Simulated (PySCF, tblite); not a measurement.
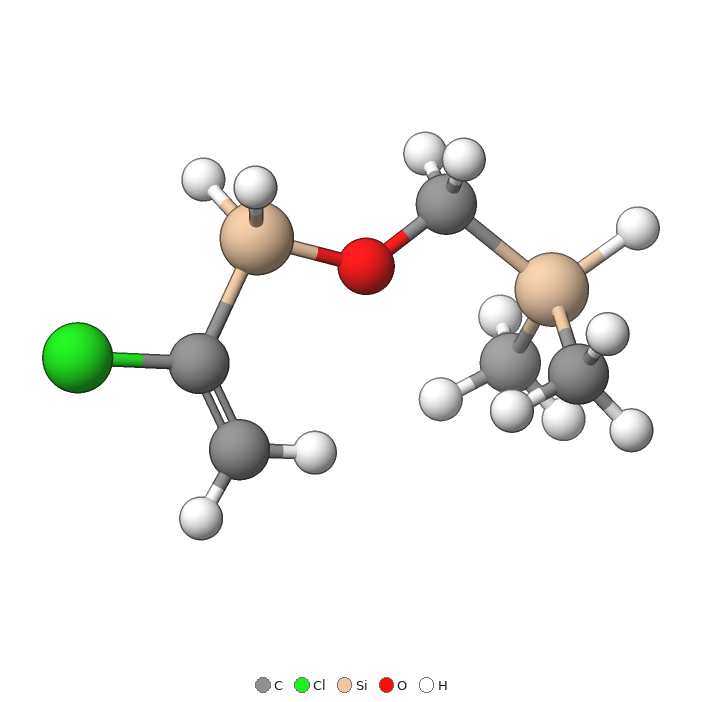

A ball-and-stick model of a molecule. Multiple sticks mark multiple bonds (one Kekulé form).

The computed structure is the end point of a GFN2-xTB optimisation. A GFN2-xTB frequency run at this geometry shows a minimum.

Description:

The molecule is C₅H₁₃ClOSi₂. Its SMILES string is `C=C(Cl)[SiH2]OC[SiH](C)C`. It has no ring. Among its groups: alkene, C–Cl bond, Si–H bond, Si–O bond. This geometry has Cs symmetry. Coordination: 2 C trigonal planar; 2 Si tetrahedral; 1 O bent; 3 C tetrahedral.

The parts below concern this one geometry. Atoms keep their numbers from picture to picture.

**Geometry**

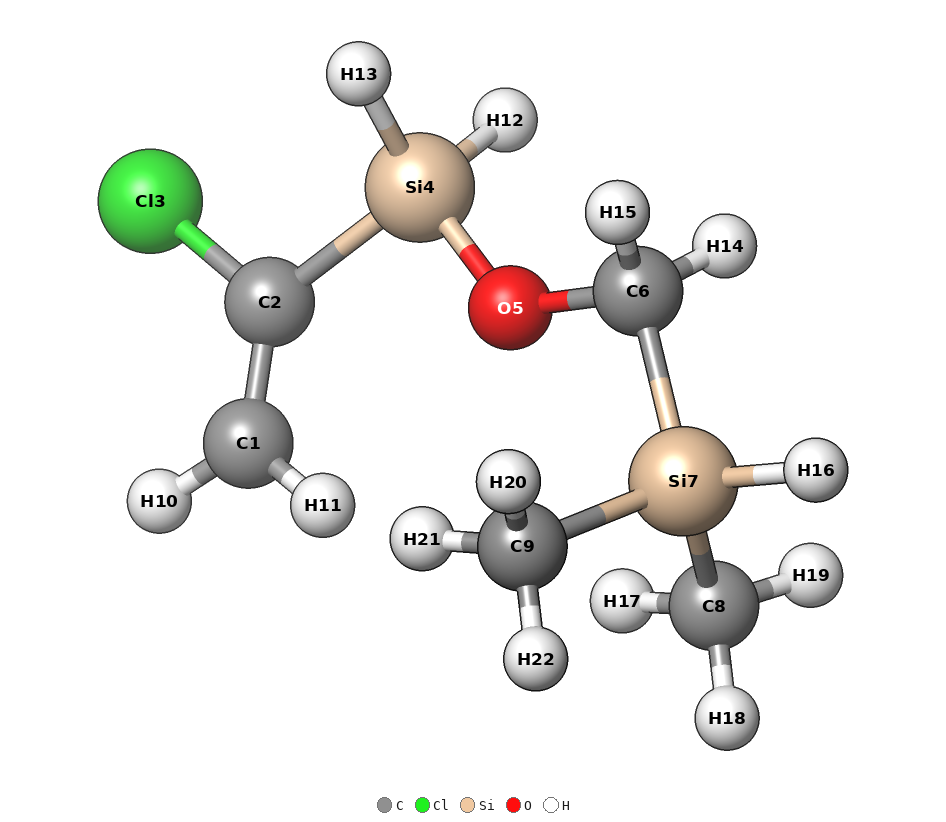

A GFN2-xTB frequency run at this geometry shows a minimum.

Give the bond lengths. Leave out bonds to hydrogen.

```tsv
bond	length (Å)	order
C1–C2	1.321	double
C2–Cl3	1.734	single
C2–Si4	1.887	single
Si4–O5	1.611	single
O5–C6	1.416	single
C6–Si7	1.918	single
Si7–C8	1.901	single
Si7–C9	1.901	single
```

**Charges**

The questions are on IAO charges. A GFN2-xTB frequency run at this geometry shows a minimum. Level of theory: PBE0/pcSseg-1, gas phase (PySCF 2.14.0).

List the IAO charges.

| atom | value (e) |
| --- | --- |
| C1 | −0.30 |
| C2 | −0.29 |
| Cl3 | −0.04 |
| Si4 | 1.02 |
| O5 | −0.65 |
| C6 | −0.33 |
| Si7 | 0.94 |
| C8 | −0.72 |
| C9 | −0.72 |
| H10 | 0.16 |
| H11 | 0.17 |
| H12 | −0.15 |
| H13 | −0.15 |
| H14 | 0.13 |
| H15 | 0.13 |
| H16 | −0.14 |
| H17 | 0.16 |
| H18 | 0.15 |
| H19 | 0.16 |
| H20 | 0.16 |
| H21 | 0.16 |
| H22 | 0.15 |

**Electronic properties**

A GFN2-xTB frequency run at this geometry shows a minimum. Properties computed with PBE0/pcSseg-1, gas phase (PySCF 2.14.0).

Predict the main results.

- dipole moment: 2.25 D
- HOMO energy (Kohn–Sham orbital): −7.48 eV
- LUMO energy (Kohn–Sham orbital): −0.45 eV
- HOMO–LUMO gap: 7.03 eV

**Quadrupole coupling**

A GFN2-xTB frequency run at this geometry shows a minimum. Electric field gradients from the ground-state density, PBE0/pcSseg-1 (PySCF 2.14.0), non-relativistic apart from any core potentials.

Give the largest field-gradient component, the quadrupole coupling constant and the asymmetry for 35Cl at Cl3 (Q = −81.7 mb), 17O at O5 (Q = −25.6 mb).

| atom | V_zz (a.u.) | e²qQ/h (MHz) | η |
| --- | --- | --- | --- |
| Cl3 | 3.648 | −70.0 | 0.08 |
| O5 | 1.731 | −10.41 | 0.40 |

The geometry is semi-empirical. Around Si such bond lengths and angles can be off by a tenth of an ångström or more and by several degrees, and values that hang on the shape move with them.

Wall times with 22 atoms in the input: PBE0/pcSseg-1 NMR shielding in PySCF, 2.3 min, on one thread of Intel Xeon at 2.7 GHz. The hosts were shared, so the times are rough.
